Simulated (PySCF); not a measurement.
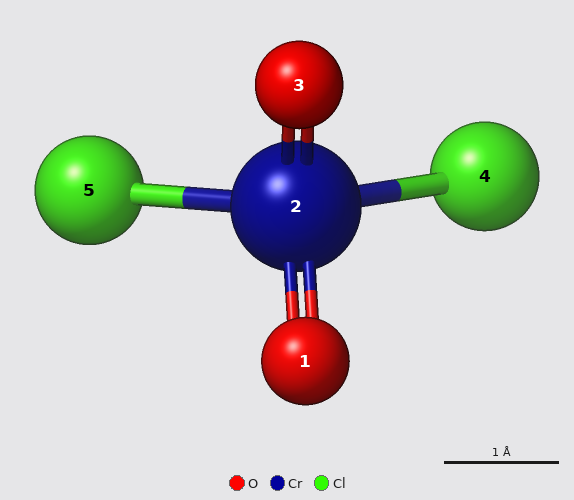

The species is neutral and a spin singlet. The geometry was computed by an optimisation with PBE0-D3(BJ)/def2-SVP. No frequency run is at hand to confirm it as a minimum.

Estimate the angles O1–Cr2–O3, O1–Cr2–Cl4, Cl4–Cr2–Cl5.

| angle | degrees |
| --- | --- |
| O1–Cr2–O3 | 108.6 |
| O1–Cr2–Cl4 | 109.4 |
| Cl4–Cr2–Cl5 | 111.9 |

The PBE0-D3(BJ)/def2-SVP geometry optimisation behind this (5 atoms in its input) took 55 s (wall time) on one thread of Arm Neoverse V2, with a peak memory of 0.41 GiB. The host was shared with other jobs.
